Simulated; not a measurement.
# Cu2Ni, from a guessed structure to a relaxed one

Starting from a made-up structure for Cu2Ni, the aim is the relaxed cell, its shortest contacts and, where a second run follows, its electronic structure.

Program: an electronic-structure code. Level of theory: DFT, PBE, plane-wave PAW, files of the set soft_1, scalar-relativistic, ferromagnetic start, cell and ions relaxed at zero pressure; PAW set soft_1. Results are calculated unless marked as measured.

## (1) Set-up

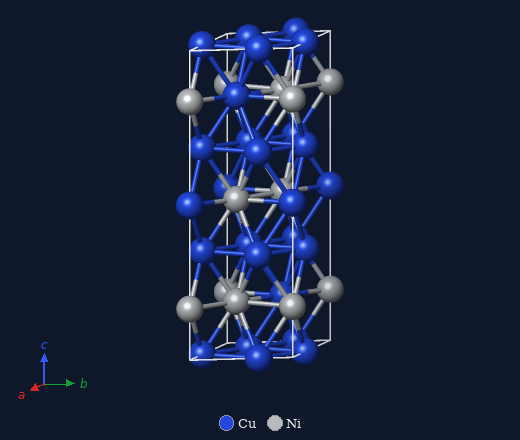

Start, viewed slightly off an axis; copper blue, nickel light grey. This picture shows the conventional cell, with its axes. Some periodic images of atoms are drawn too.

## (2) Relaxation of the guess

The guessed cell has no reason to be at equilibrium. It is relaxed with the atoms, within the space group of the guess.

input.yaml reads:

```yaml
crystal:
  lattice:
    - [2.079, 1.20031121, 4.186]
    - [-2.079, 1.20031121, 4.186]
    - [0.0, -2.400622419, 4.186]
  atoms:
    - { symbol: Cu, position: [0.329800005, 0.0, 0.670199995], spin: 0.6 }
    - { symbol: Cu, position: [0.5, 0.5, 0.5], spin: 0.6 }
    - { symbol: Cu, position: [0.0, 0.670199995, 0.329800005], spin: 0.6 }
    - { symbol: Cu, position: [0.670199995, 0.329800005, 0.0], spin: 0.6 }
    - { symbol: Ni, position: [0.83506667, 0.83506667, 0.83506667], spin: 1.0 }
    - { symbol: Ni, position: [0.16493333, 0.16493333, 0.16493333], spin: 1.0 }
magnetization:
  spin_polarized: true
kpoints:
  mp_grid: { grid: [8, 8, 8] }
scf:
  occupations: { method: fermi_dirac, width: 0.05 }
hamiltonian:
  xc: pbe
  pseudopotentials: { kind: paw, paw: { folder: soft_1 } }
relax:
  f_tol: 0.015
  max_steps: 70
  cell: {}
output:
  forces: true
  stress: true
```

Launch:

```bash
$ dft run input.yaml --threads 4 --pin off --max-ram 10240MiB --backend cpu --events-out ev --progress --plain --runs-dir out
```

Numbers of over 12 decimals in the logs are rounded to 6 here.

The log of the run:

```text
Engine: dft, x86_64-unknown-linux-gnu
Pseudopotentials: kind: paw
Pseudopotential: Cu, paw, valence charge 19, recommended cutoff 420 eV (normal), soft_1/Cu.paw
Pseudopotential: Ni, paw, valence charge 18, recommended cutoff 420 eV (normal), soft_1/Ni.paw
Functional definition: PBE
  parameter kappa = 0.804
  parameter beta = 0.066725
  exchange = pbe_x(kappa = kappa, mu = beta*pi^2/3)
  correlation = pbe_c(beta = beta)
Crystal: 6 atoms, lattice volume = 62.676 Å³
Basis set: ecut = 420 eV, 1189 PW (Γ), exchange–correlation on 72×72×72 points (8 copies of the dense FFT grid, shifted against one another)
Bands: 70, of which v1, the nominal top of the filled ones, is band 56 counted from 1 (55 counted from 0)
Symmetry: 6 space group operations
Space group: R32 (ITA 155), of the structure as read, at distance tolerance 4.0e-5 Å
Magnetic group: BNS 155.45 (UNI 1275), of the structure as read, at distance tolerance 4.0e-5 Å
k-points: 65 of 512 (time reversal used)
Non-local potential: Cu, projectors of the file, l = 0: 3, l = 1: 2, l = 2: 3, l = 3: 1
Non-local potential: Ni, projectors of the file, l = 0: 3, l = 1: 2, l = 2: 3, l = 3: 1
PAW form: soft (Blöchl's): semilocal exchange-correlation on the pseudo side does not see the compensation charge
PAW one-centre angular grid: Cu, 590 points (default); XC on 64 Gauss nodes
PAW one-centre angular grid: Ni, 590 points (default); XC on 64 Gauss nodes
Initial density: superposition of atomic densities (chi_scale 0.1, normalization cell)
Starting moments: Σ|m| = 4.4 μB on 6 of 6 sites
Initial wavefunctions: pseudopotential atomic-orbital guess
Functional: x = pbe(κ = 0.804, μ = 0.219515), c = pbe(β = 0.066725)
SCF iter   1: F=—  HF=-38180.705822 eV  |F-HF|=—  |Δ(HF+E_count)|=         —  Δρ=1.81e-1 (↑1.81e-1 ↓1.69e-1)  dr2=5.27e1  dr2_m=8.69e-1  M=1.339 μB ∫|m|=1.716 μB  β_m=0.30  ethr=3.10e-3  ⟨swp⟩=4.7  Hψ=27723  notcnv=0  defer=117
Mixer restart at iter 1: flushing history
preconditioner: auto → Kerker (q_TF=auto, 3.005 Å⁻¹)  [metal: Δε(μ)=0.007 eV  Ē_g=10.494 eV  σ=0.050 eV  W_gap=0.03  n_scr=22 (ndim 8)  ℏωp=37.5 eV  f_vac=0.000  D(μ)=8.42/eV (n_scr^D=120)]
spin=Collinear: Kerker preconditioning applied to the charge; magnetization (m = ρ↑ − ρ↓) channel mixes plain (no charge-response kernel on spin).
SCF iter   2: F=—  HF=-38179.630656 eV  |F-HF|=—  |Δ(HF+E_count)|=    1.08e0  Δρ=3.88e-2 (↑3.88e-2 ↓3.12e-2)  dr2=1.88e0  dr2_m=3.42e-1  M=1.346 μB ∫|m|=1.654 μB  β_m=0.32  ethr=3.10e-3  ⟨swp⟩=3.1  Hψ=19604  notcnv=0  defer=768
SCF iter   3: F=—  HF=-38179.064508 eV  |F-HF|=—  |Δ(HF+E_count)|=   5.66e-1  Δρ=4.98e-2 (↑4.06e-2 ↓4.98e-2)  dr2=5.05e0  dr2_m=3.23e-1  M=1.076 μB ∫|m|=1.384 μB  β_m=0.43  ethr=1.68e-3  ⟨swp⟩=2.0  Hψ=14559  notcnv=0  defer=812
SCF iter   4: F=—  HF=-38179.460944 eV  |F-HF|=—  |Δ(HF+E_count)|=   3.96e-1  Δρ=2.12e-2 (↑2.12e-2 ↓1.94e-2)  dr2=7.18e-1  dr2_m=1.39e-1  M=0.717 μB ∫|m|=0.973 μB  β_m=0.47  ethr=1.68e-3  ⟨swp⟩=3.0  Hψ=14681  notcnv=0  defer=812
SCF iter   5: F=—  HF=-38179.482686 eV  |F-HF|=—  |Δ(HF+E_count)|=   2.17e-2  Δρ=2.43e-2 (↑1.28e-2 ↓2.43e-2)  dr2=7.08e-1  dr2_m=9.93e-2  M=0.627 μB ∫|m|=0.852 μB  β_m=0.65  ethr=6.41e-4  ⟨swp⟩=2.6  Hψ=14875  notcnv=0  defer=851
SCF iter   6: F=—  HF=-38179.694246 eV  |F-HF|=—  |Δ(HF+E_count)|=   2.12e-1  Δρ=2.79e-2 (↑2.56e-2 ↓2.79e-2)  dr2=1.03e0  dr2_m=2.60e-2  M=0.531 μB ∫|m|=0.684 μB  β_m=0.50  ethr=6.32e-4  ⟨swp⟩=2.3  Hψ=17039  notcnv=0  defer=851
SCF iter   7: F=—  HF=-38179.548405 eV  |F-HF|=—  |Δ(HF+E_count)|=         —  Δρ=2.10e-2 (↑2.10e-2 ↓6.18e-3)  dr2=1.44e-1  dr2_m=8.92e-2  M=0.300 μB ∫|m|=0.390 μB  β_m=0.50  ethr=6.32e-4  ⟨swp⟩=2.0  Hψ=15328  notcnv=0  defer=845
Mixer restart at iter 7: flushing history
SCF iter   8: F=—  HF=-38179.549892 eV  |F-HF|=—  |Δ(HF+E_count)|=   1.49e-3  Δρ=1.35e-2 (↑1.02e-2 ↓1.35e-2)  dr2=3.39e-2  dr2_m=6.46e-2  M=0.219 μB ∫|m|=0.295 μB  β_m=0.65  ethr=1.29e-4  ⟨swp⟩=2.2  Hψ=13141  notcnv=0  defer=845
SCF iter   9: F=—  HF=-38179.557387 eV  |F-HF|=—  |Δ(HF+E_count)|=   7.49e-3  Δρ=1.15e-2 (↑1.15e-2 ↓5.11e-3)  dr2=6.99e-2  dr2_m=2.14e-2  M=0.186 μB ∫|m|=0.248 μB  β_m=0.66  ethr=3.03e-5  ⟨swp⟩=2.1  Hψ=18807  notcnv=0  defer=845
SCF iter  10: F=—  HF=-38179.556490 eV  |F-HF|=—  |Δ(HF+E_count)|=   8.97e-4  Δρ=8.37e-3 (↑7.05e-3 ↓8.37e-3)  dr2=8.13e-2  dr2_m=5.55e-3  M=0.082 μB ∫|m|=0.116 μB  β_m=0.66  ethr=3.03e-5  ⟨swp⟩=2.0  Hψ=16965  notcnv=0  defer=845
SCF iter  11: F=—  HF=-38179.552556 eV  |F-HF|=—  |Δ(HF+E_count)|=   3.93e-3  Δρ=8.11e-3 (↑4.30e-3 ↓8.11e-3)  dr2=6.62e-2  dr2_m=2.65e-3  M=0.048 μB ∫|m|=0.069 μB  β_m=0.52  ethr=3.03e-5  ⟨swp⟩=2.0  Hψ=18417  notcnv=0  defer=842
SCF iter  12: F=—  HF=-38179.544599 eV  |F-HF|=—  |Δ(HF+E_count)|=   7.96e-3  Δρ=2.68e-3 (↑9.95e-4 ↓2.68e-3)  dr2=5.23e-3  dr2_m=6.46e-4  M=0.043 μB ∫|m|=0.059 μB  β_m=0.69  ethr=3.03e-5  ⟨swp⟩=2.5  Hψ=14003  notcnv=0  defer=842
SCF iter  13: F=—  HF=-38179.545160 eV  |F-HF|=—  |Δ(HF+E_count)|=   5.60e-4  Δρ=1.34e-3 (↑1.20e-3 ↓1.34e-3)  dr2=1.51e-3  dr2_m=4.65e-4  M=0.031 μB ∫|m|=0.043 μB  β_m=0.70  ethr=4.67e-6  ⟨swp⟩=2.0  Hψ=13066  notcnv=0  defer=842
[...]
SCF iter  19: F=—  HF=-38179.544800 eV  |F-HF|=—  |Δ(HF+E_count)|=   7.44e-8  Δρ=5.73e-6 (↑5.73e-6 ↓4.02e-6)  dr2=4.36e-8  dr2_m=6.34e-10  M=0.000 μB ∫|m|=0.000 μB  β_m=0.94  ethr=3.51e-10  ⟨swp⟩=2.1  Hψ=12504  notcnv=0  defer=842
SCF iter  20: F=-38179.544800 eV  HF=-38179.544800 eV  |F-HF|=3.19e-9  |Δ(HF+E_count)|=   3.46e-9  Δρ=1.26e-6 (↑1.26e-6 ↓1.22e-6)  dr2=3.15e-9  dr2_m=4.49e-12  M=-0.000 μB ∫|m|=0.000 μB  ethr=3.89e-11  ⟨swp⟩=2.0  Hψ=26392  notcnv=0
WARN: the starting moments were not kept: the SCF closed with an absolute magnetisation of 5.3e-6 μB, where they sum to 4.4 μB in size (6 sites). That is at most 0.1 of that sum. Measured as dr2_m measures the in/out step, that magnetisation stands 2.3e-11 eV from none, at or under the dr2_threshold of 1.0e-7 eV: it is no larger than a step whose dr2_m would equal this threshold. The system may hold no moment; this S [...]
SCF 1 converged in 20 iterations: F = -38179.544800 eV  dr2 = 3.15e-9
  greatest PAW one-centre occupation: 1.001 electrons in one spin orbital (limit 2), on the Ni atom at site 5 (counted from 0), in its partial waves of l = 1
relax step   1: F+E_penalty+E_count = -38179.54479959 eV  Δ(F+E_penalty+E_count) = +0.000e0 eV  max|allowed force component| = 2.873e-1 eV/Å  Δτ_max = 0.0000 Å  P = +21.364 GPa  Ω = 62.676 Å³  (20 SCF iters, dr2 threshold 1.00e-7 eV, accepted)
[...]
relax step   2: F+E_penalty+E_count = -38179.86950887 eV  Δ(F+E_penalty+E_count) = -3.247e-1 eV  max|allowed force component| = 1.760e-1 eV/Å  Δτ_max = 0.0056 Å  P = +10.840 GPa  Ω = 65.461 Å³  energy of the carried Pulay correction = -2.355e-3 eV  (16 SCF iters, dr2 threshold 6.00e-7 eV, accepted)
[...]
relax step   3: F+E_penalty+E_count = -38180.03003323 eV  Δ(F+E_penalty+E_count) = -1.605e-1 eV  max|allowed force component| = 5.457e-2 eV/Å  Δτ_max = 0.0108 Å  P = +1.782 GPa  Ω = 68.533 Å³  energy of the carried Pulay correction = -4.837e-3 eV  (16 SCF iters, dr2 threshold 6.00e-7 eV, accepted)
[...]
relax step   4: F+E_penalty+E_count = -38180.03993703 eV  Δ(F+E_penalty+E_count) = -9.904e-3 eV  max|allowed force component| = 1.197e-3 eV/Å  Δτ_max = 0.0063 Å  P = +0.152 GPa  Ω = 69.162 Å³  energy of the carried Pulay correction = -5.331e-3 eV  (14 SCF iters, dr2 threshold 6.00e-7 eV, accepted)
[...]
relax step   5: F+E_penalty+E_count = -38180.04027946 eV  Δ(F+E_penalty+E_count) = -3.424e-4 eV  max|allowed force component| = 1.186e-3 eV/Å  Δτ_max = 0.0001 Å  P = -0.012 GPa  Ω = 69.237 Å³  energy of the carried Pulay correction = -5.390e-3 eV  (9 SCF iters, dr2 threshold 6.00e-7 eV, accepted)
[...]
relax step   6: F+E_penalty+E_count = -38180.04486358 eV  Δ(F+E_penalty+E_count) = -4.584e-3 eV  max|allowed force component| = 1.407e-3 eV/Å  Δτ_max = 0.0000 Å  P = -0.001 GPa  Ω = 69.237 Å³  stress off target by 4.98e-2 GPa  SCF on the basis re-selected at this cell (its energy is not comparable with the rows above)  (16 SCF iters)
basis re-selected at this cell: Δ(F+E_penalty+E_count) = -4.584e-3 eV, ΔP = +0.010 GPa vs the last step (what re-selecting the basis moved, of the pressure what is left beyond the Pulay correction that the steps carried, after the strain that the cell walked since its last selection, with what the two solves' SCF thresholds leave and, on support functions, any second-order correction that the steps lacked; it is no m [...]
SCF converged after 16 iterations
Magnetization: 0.0000 μB (56.0000 up, 56.0000 down)
Absolute magnetization: 0.0000 μB (∫|ρ↑−ρ↓|, with the PAW one-centre terms)
Spin contamination: 0.0000 ħ² per cell (⟨S²⟩ above its minimum at these occupations)
Per-site moments (μB) at R_I (Å): [(-3.658831312827679e-9, 1.037476), (1.2359562313485936e-8, 1.041907), (-3.658831275600087e-9, 1.037476), (-3.6588316907076565e-9, 1.037476), (2.6305868744039734e-7, 1.041907), (2.6305868685837384e-7, 1.041907)]
Free energy (F): -38180.044864 eV
Harris-Foulkes:  -38180.044864 eV  (|F-HF|=1.46e-11)
Internal energy: -38180.008438 eV  (E = F + TS)
E sigma→0 (E₀):  -38180.026651 eV
Entropy (-TS):   -0.036426 eV (-6.071 meV/atom)
Fermi energy:    16.604042 eV
--- Per-component energies (eV) ---
  E_band       = -2047.649106
  E_kinetic    = 1727.329081
  E_local      = -23537.659059  (includes V_loc(G=0)·N_el)
  E_nonlocal   = 3323.513243
  E_hartree    = 10625.670551
  E_xc         = -501.451326
  E_vxc        = -647.244383  (∫ρ·V_xc dr)
  E_paw        = -10574.157552  (= ΣΔE_a)
  E_vpaw       = -4164.933811  (= ΣTr[D̂ρ^β])
  E_aug_tail   = 0.004915  (compensation charges beyond the density's cutoff)
  E_ewald      = -19243.258291
  E_smearing   = -0.036426  (= −TS)
  E_closure    = 0.000000  (closes the sum)
  Σ components = -38180.044864   (vs F -38180.044864, Δ=0.00e0)
--- Forces (eV/Å), atoms counted from 1 ---
  atom   1  Cu    -0.00070327    -0.00121810     0.00000000
  atom   2  Cu    -0.00000000     0.00000000     0.00000000
  atom   3  Cu    -0.00070327     0.00121810    -0.00000000
  atom   4  Cu     0.00140654    -0.00000000    -0.00000000
  atom   5  Ni    -0.00000000    -0.00000000    -0.00055843
  atom   6  Ni    -0.00000000     0.00000000     0.00055843
  max |Σ_I F_I| component: 4.92e-17 eV/Å
--- Stress (GPa, compression-positive) ---
        0.022751       0.000000       0.000000
        0.000000       0.022751      -0.000000
        0.000000      -0.000000      -0.049785
  P = ⅓ Tr σ = -0.0014 GPa (-0.014 kbar)
--- Relaxed structure (5 steps of the walk, 5 accepted, 1 SCFs on fresh bases) ---
  F+E_penalty+E_count = -38180.04486358 eV   max|allowed force component| = 1.407e-3 eV/Å   (the final SCF, on the basis selected at the relaxed cell)
  cell:  # Å, volume = 69.2369 Å³
    - [2.187438, 1.262918, 4.177105]
    - [-2.187438, 1.262918, 4.177105]
    - [0, -2.525836, 4.177105]
  atoms:
    - { symbol: Cu, position: [0.331916, -5.551115123125783e-17, 0.668084] }
    - { symbol: Cu, position: [0.500000, 0.500000, 0.500000] }
    - { symbol: Cu, position: [2.220446049250313e-16, 0.668084, 0.331916] }
    - { symbol: Cu, position: [0.668084, 0.331916, 0.0] }
    - { symbol: Ni, position: [0.833269, 0.833269, 0.833269] }
    - { symbol: Ni, position: [0.166731, 0.166731, 0.166731] }
```

It took 3 min on 4 threads of Intel Xeon Platinum 8375C at 2.90GHz (Ice Lake), shared host; peak memory 0.79 GiB; 11 min of CPU time.

Step by step:

```tsv
step	energy less that of the first step (eV)	largest force component (eV/Å)	pressure (GPa)	volume (Å³)
1	0.0000	0.2873	21.36	62.68
2	-0.3247	0.1760	10.84	65.46
3	-0.4852	0.0546	1.78	68.53
4	-0.4951	0.0012	0.15	69.16
5	-0.4955	0.0012	-0.01	69.24
6*	-0.5001	0.0014	0.00	69.24
```

Relaxation steps marked * repeat the geometry before them on a plane-wave basis chosen anew for their cell, so energy and pressure can jump there.

The run keeps the 6 symmetry operations that it works with, so distortions that break them were not tested.

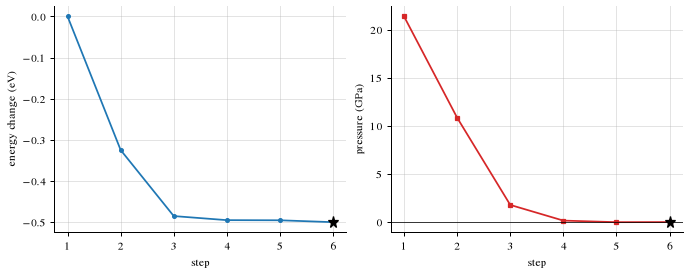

Energy and pressure along the relaxation. Stars mark steps on a basis chosen anew.

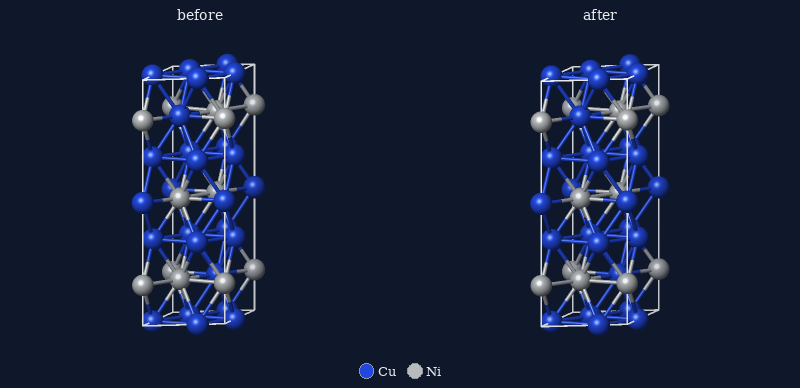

The structure before and after the relaxation, drawn at the same scale.

```tsv
conventional cell, symmetrised	before	after	change
a (Å)	4.158	4.375	+5.2 %
b (Å)	4.158	4.375	+5.2 %
c (Å)	12.558	12.531	-0.2 %
volume (Å³/atom)	10.45	11.54	+10.5 %
```

The atoms that moved most (Å, as changes of fractional coordinates times the final cell):

```tsv
atom	dx	dy	dz	length
Ni5	0.000	0.000	-0.023	0.023
Ni6	0.000	0.000	0.023	0.023
Cu4	-0.009	0.000	0.000	0.009
Cu3	0.005	-0.008	0.000	0.009
Cu1	0.005	0.008	0.000	0.009
```

Final coordinates:

```cif
data_structure
_symmetry_space_group_name_H-M 'P 1'
_symmetry_Int_Tables_number 1
_cell_length_a 4.8814
_cell_length_b 4.8814
_cell_length_c 4.8814
_cell_angle_alpha 53.246
_cell_angle_beta 53.246
_cell_angle_gamma 53.246
_cell_volume 69.24
loop_
_atom_site_label
_atom_site_type_symbol
_atom_site_fract_x
_atom_site_fract_y
_atom_site_fract_z
_atom_site_occupancy
Cu1 Cu 0.33192 0.00000 0.66808 1
Cu2 Cu 0.50000 0.50000 0.50000 1
Cu3 Cu 0.00000 0.66808 0.33192 1
Cu4 Cu 0.66808 0.33192 0.00000 1
Ni5 Ni 0.83327 0.83327 0.83327 1
Ni6 Ni 0.16673 0.16673 0.16673 1
```

Numbers from this step:

```
free energy             : -38180.0449 eV
energy at zero smearing : -38180.0267 eV
smearing term TS        : 0.03643 eV
Fermi energy            : 16.60 eV
electrons               : 112
symmetry operations     : 6
pressure                : -0.001427 GPa
```

Shortest distances by pair of elements, guess and relaxed (not always the same contact):

```tsv
pair	guess (Å)	relaxed (Å)
Cu–Cu	2.375	2.515
Cu–Ni	2.401	2.526
Ni–Ni	2.401	2.526
```

The relaxation ends with a largest force component of 0.0014 eV/Å and a pressure of 0.00 GPa. No moment survives the cycle: this start ends non-magnetic.

## (3) Summary of results

| Property | Result |
| --- | --- |
| space group, relaxed | R32 |
| conventional cell | a = 4.375, b = 4.375, c = 12.531 Å; α = 90.0°, β = 90.0°, γ = 120.0° |
| volume per atom | 11.54 Å³ (guess 10.45) |
| total moment | 0.00 μB in the cell of 6 atoms |

In words: Cu2Ni relaxes to R32 with a = 4.375, b = 4.375 and c = 12.531 Å. The guessed volume was 9 % too small. The space group R32 was held in the relaxation, so the end point is a stationary structure within it and may be a saddle against distortions or other arrangements. The moments died out from this one start and weren't seeded again at the relaxed cell. Mesh and cutoff weren't tested. No dispersion term is used, so weakly bound directions may come out too long. Nothing here tests whether the compound is stable against decomposition.

[Logs are printed without paths, hosts, clocks, repeated set-up lines and the standing remarks that a program may print on its own settings, such as how far it seeks lower states.]

[Hosts, paths, dates, database ids (printed as entryN), source tags and the programs' standing remarks are cut or masked in the printed files.]
